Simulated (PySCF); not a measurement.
# Geometry relaxation of AlH₂SF₃

- system: AlH₂SF₃
- method: PBE0-D3(BJ)/def2-SVPD geometry optimisation, gas phase (PySCF 2.14.0)

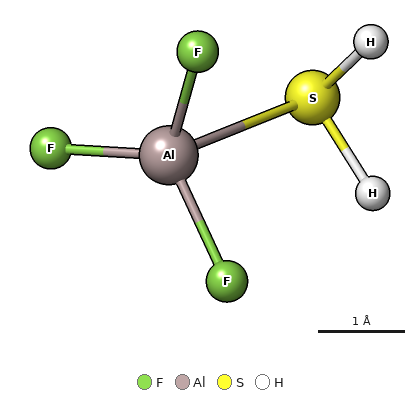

*The input geometry (ball-and-stick view, seen at a tilt). Sticks mark near contacts.*

### Input
```
{"job": {"xc": "PBE0", "basis": "def2-SVPD", "d3": "d3bj", "grid": 2, "kind": "geom", "shake": 0.01}, "charge": 0, "multiplicity": 1, "parts": [{"atoms": "0-3", "charge": 0, "multiplicity": 1}, {"atoms": "4-6", "charge": 0, "multiplicity": 1}]}
F     -0.459683    -0.174839    -1.395304
Al    -0.321670     0.052948     0.217022
F      0.060588    -1.233320     1.158376
F      0.085565     1.552444     0.813842
S     -2.698714     0.140993     0.915991
H     -2.398044    -0.509758     2.041878
H     -2.510808     1.333496     1.507896
```

The first line tells a small driver script what to run in PySCF; the rest is the geometry in Å.

Hardware: 1 CPU thread, shared host.

Run as:
```bash
OMP_NUM_THREADS=1 python <driver script> task.json out
```

### Log
```
step   0  E = -940.65859547  max force = 0.021693
step   1  E = -940.66070795  max force = 0.004070
step   2  E = -940.66080592  max force = 0.001132
step   3  E = -940.66082166  max force = 0.000788
step   4  E = -940.66082699  max force = 0.000865
step   5  E = -940.66082870  max force = 0.000886
step   6  E = -940.66082998  max force = 0.000413
optimisation converged
```

### Trajectory as extended XYZ (Å, eV, eV/Å), 7 frames, from step=0 to step=6
```
7
Properties=species:S:1:pos:R:3:forces:R:3 step=0 energy=-25596.62415
F    -0.4597   -0.1748   -1.3953   -0.0277  -0.0887  -1.1155
Al   -0.3217    0.0529    0.2170   -0.4045   0.6301   0.3922
F     0.0606   -1.2333    1.1584    0.3474  -0.9210   0.6099
F     0.0856    1.5524    0.8138    0.1425   0.3653   0.0643
S    -2.6987    0.1410    0.9160   -0.0870   0.0756  -0.4591
H    -2.3980   -0.5098    2.0419    0.0624  -0.3524   0.4439
H    -2.5108    1.3335    1.5079   -0.0330   0.2911   0.0642
7
Properties=species:S:1:pos:R:3:forces:R:3 step=1 energy=-25596.68164
F    -0.4590   -0.1201   -1.4641   -0.0074   0.0227   0.1751
Al   -0.3229    0.0684    0.1952    0.0439  -0.0594  -0.0196
F     0.1221   -1.2709    1.1108   -0.0290   0.1516  -0.1078
F     0.1067    1.5877    0.7719   -0.0217  -0.1118  -0.0246
S    -2.6770    0.1171    0.9391    0.0810   0.0142   0.2093
H    -2.3988   -0.5675    2.0838   -0.0392   0.0884  -0.1752
H    -2.5393    1.3277    1.5424   -0.0276  -0.1056  -0.0573
7
Properties=species:S:1:pos:R:3:forces:R:3 step=2 energy=-25596.68430
F    -0.4665   -0.1116   -1.4585   -0.0116   0.0108   0.0582
Al   -0.3226    0.0713    0.1968    0.0215  -0.0275  -0.0056
F     0.1298   -1.2667    1.1029   -0.0069   0.0580  -0.0420
F     0.1069    1.5857    0.7779   -0.0028  -0.0343   0.0011
S    -2.6746    0.1138    0.9404    0.0172  -0.0010  -0.0077
H    -2.3960   -0.5701    2.0762   -0.0046  -0.0046  -0.0046
H    -2.5451    1.3200    1.5434   -0.0128  -0.0013   0.0006
7
Properties=species:S:1:pos:R:3:forces:R:3 step=3 energy=-25596.68473
F    -0.4723   -0.0996   -1.4555   -0.0109   0.0031  -0.0112
Al   -0.3206    0.0754    0.1976    0.0034   0.0028   0.0081
F     0.1391   -1.2632    1.0942    0.0074  -0.0033  -0.0017
F     0.1076    1.5856    0.7861    0.0067   0.0069   0.0118
S    -2.6725    0.1084    0.9389    0.0000  -0.0044  -0.0405
H    -2.3955   -0.5777    2.0724    0.0003  -0.0153   0.0238
H    -2.5540    1.3133    1.5454   -0.0070   0.0102   0.0098
7
Properties=species:S:1:pos:R:3:forces:R:3 step=4 energy=-25596.68488
F    -0.4764   -0.0828   -1.4533   -0.0070   0.0007  -0.0445
Al   -0.3170    0.0818    0.1991   -0.0061   0.0230   0.0162
F     0.1515   -1.2597    1.0838    0.0129  -0.0363   0.0210
F     0.1084    1.5879    0.7983    0.0076   0.0231   0.0124
S    -2.6705    0.1003    0.9353   -0.0037  -0.0076  -0.0320
H    -2.3971   -0.5887    2.0682   -0.0005  -0.0111   0.0193
H    -2.5670    1.3036    1.5478   -0.0031   0.0082   0.0076
7
Properties=species:S:1:pos:R:3:forces:R:3 step=5 energy=-25596.68492
F    -0.4777   -0.0580   -1.4509    0.0018   0.0006  -0.0456
Al   -0.3112    0.0917    0.2024   -0.0103   0.0296   0.0180
F     0.1681   -1.2553    1.0723    0.0108  -0.0434   0.0260
F     0.1081    1.5932    0.8173    0.0030   0.0226   0.0055
S    -2.6682    0.0874    0.9281   -0.0038  -0.0080  -0.0085
H    -2.4013   -0.6050    2.0611   -0.0019  -0.0030   0.0043
H    -2.5859    1.2884    1.5491    0.0004   0.0016   0.0002
7
Properties=species:S:1:pos:R:3:forces:R:3 step=6 energy=-25596.68496
F    -0.4728   -0.0427   -1.4492    0.0074   0.0026  -0.0187
Al   -0.3071    0.0985    0.2060   -0.0056   0.0157   0.0105
F     0.1771   -1.2526    1.0686    0.0030  -0.0213   0.0137
F     0.1057    1.5984    0.8302   -0.0026   0.0098  -0.0013
S    -2.6673    0.0784    0.9214   -0.0014  -0.0056   0.0063
H    -2.4056   -0.6157    2.0551   -0.0016   0.0016  -0.0059
H    -2.5981    1.2780    1.5472    0.0009  -0.0030  -0.0047
```

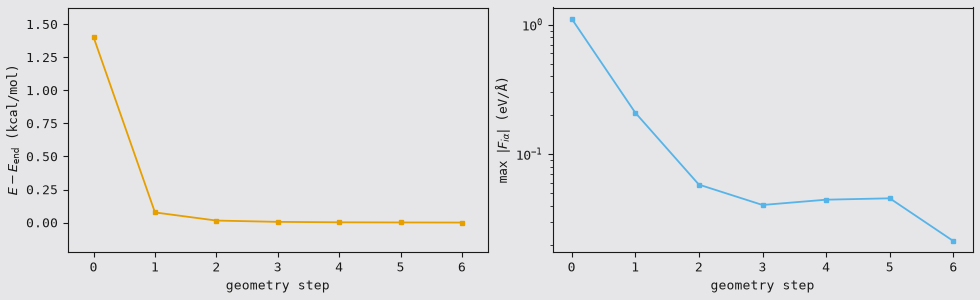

*Progress of the relaxation, step by step (steps are counted from 0).*

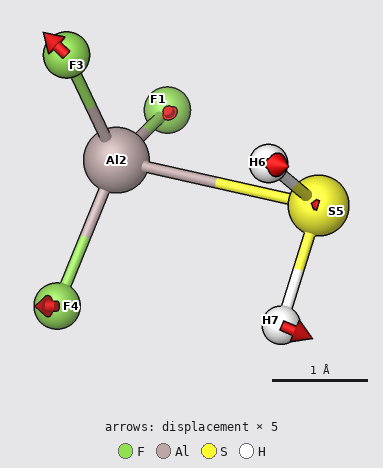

*The starting structure with the displacements as red arrows, magnified 5 times (ball-and-stick view, seen at a tilt). The two geometries are laid on each other by the best rigid fit.*

H7 moves most after the best rigid fit: 0.074 Å. Largest moves by element: H 0.074 Å, F 0.071 Å, S 0.018 Å, Al 0.015 Å. Among the contacts that change: Al2–F3 1.639 → 1.675 Å, F1–Al2 1.634 → 1.669 Å, S5–H6 1.335 → 1.355 Å, Al2–S5 2.479 → 2.466 Å. Among the angles that change: Al2–S5–H6 90.3° → 93.6°, Al2–S5–H7 91.2° → 94.5°, F1–Al2–F4 120.0° → 118.0°. After 6 geometry steps the energy has fallen by 1.40 kcal/mol. Largest force component: 1.1 eV/Å at the start, 0.021 eV/Å at the end. (Atoms are counted from 1 in the order of the input.)

### Summary

```tsv
quantity	value
outcome	converged
total energy	−940.660830 hartree
dipole moment	4.90 D
point group	C1
wall time	44 s
peak memory	0.59 GiB
```

Hardware used: one thread of Arm Neoverse V2. The machine was shared with other jobs.
